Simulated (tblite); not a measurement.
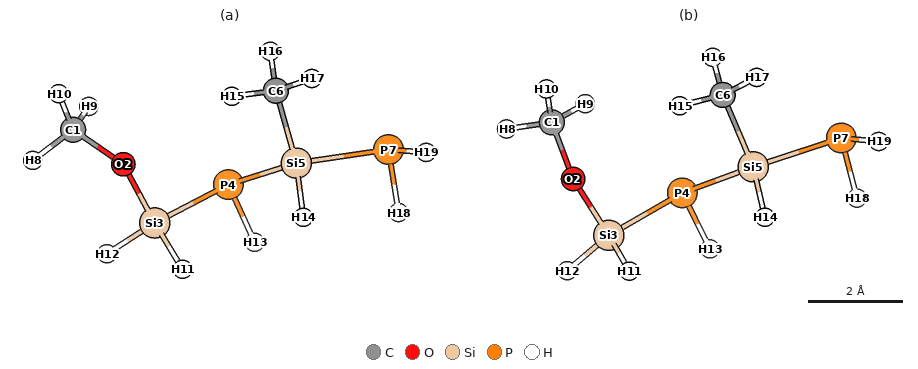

The structure of C₂H₁₂OP₂Si₂ before (left) and after (right) a relaxation, at one scale.

Style: ball-and-stick. Shown at a tilt.

The calculation used tblite 0.8.0, GFN2-xTB geometry optimisation, gas phase. 

Summarise the run.

Answer. The largest move after the best rigid fit is that of H9, 0.83 Å. Largest moves by element: H 0.83 Å, C 0.45 Å, O 0.37 Å, P 0.29 Å, Si 0.28 Å. Near-neighbour distances that change, for instance: Si5–C6 1.836 → 1.904 Å, P7–H19 1.422 → 1.382 Å, P4–H13 1.411 → 1.379 Å, C1–O2 1.426 → 1.396 Å. Among the angles between lasting bonds that change: O2–Si3–H11 110.7° → 98.5°, C1–O2–Si3 119.2° → 127.7°, P4–Si3–H11 109.8° → 118.0°. Among other motions, groups turn about O2–Si3 by about 40°, C1–O2 by about 20°. After 157 geometry steps the energy has fallen by 7.45 kcal/mol.

Timing: the GFN2-xTB geometry optimisation behind this (19 atoms in its input) needed 2.8 s (wall time) on one thread of Arm Neoverse N1, with a peak memory of 0.18 GiB. The host was shared with other jobs.
